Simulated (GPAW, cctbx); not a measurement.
# Spherical atoms fitted to a bonded crystal: YRh₃B

YRh₃B in the cubic space group Pm3̄m, a = 4.210 Å. X-ray intensities were simulated from a PBE density from GPAW (a 550 eV cutoff and 6 × 6 × 6 k-points), with known thermal motion and noise (60,000 counts for the strongest reflection, and 1 % on top), and then refined in cctbx with spherical atoms, as is usual. The goodness of fit tells how far the misfit exceeds the noise, for three ranges of the data; d is the spacing of the reflecting planes.

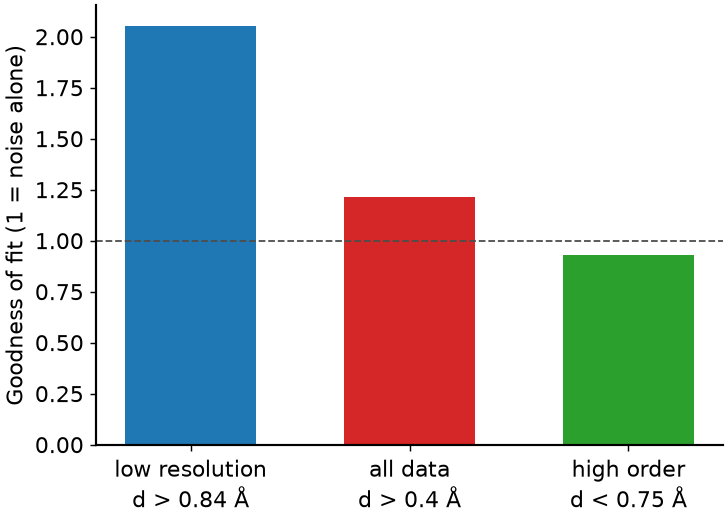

With the low-resolution data alone the goodness of fit is 2.1, with the high-order data 0.9. The shared and shifted outer electrons show at low angles; at high angles the cores do nearly all of the scattering, and they stay spherical. In all three fits the displacement parameters stay within 5 % or three standard uncertainties of the true ones.

Whether YRh₃B takes this structure at room conditions isn't tested here.

Measured cost of the runs behind these results (YBRh3), on shared hosts:

| program | run | level | atoms | k-mesh | cutoff | hardware | runs | wall time |
| --- | --- | --- | --- | --- | --- | --- | --- | --- |
| GPAW | SCF and density | PBE | 5 | 6×6×6 | 550 eV | 4 MPI ranks of Intel Xeon Platinum 8488C (Sapphire Rapids) | 1 | 15 s |
| cctbx | simulated reflections | – | – | – | – | 1 thread of Intel Xeon Platinum 8488C (Sapphire Rapids) | 1 | 0.23 s |
| cctbx | refinement | – | – | – | – | 1 thread of Intel Xeon Platinum 8488C (Sapphire Rapids) | 3 | 0.33 to 0.36 s each |

Each time is that of one step. Some steps read the files of earlier runs, which need not all be listed here.
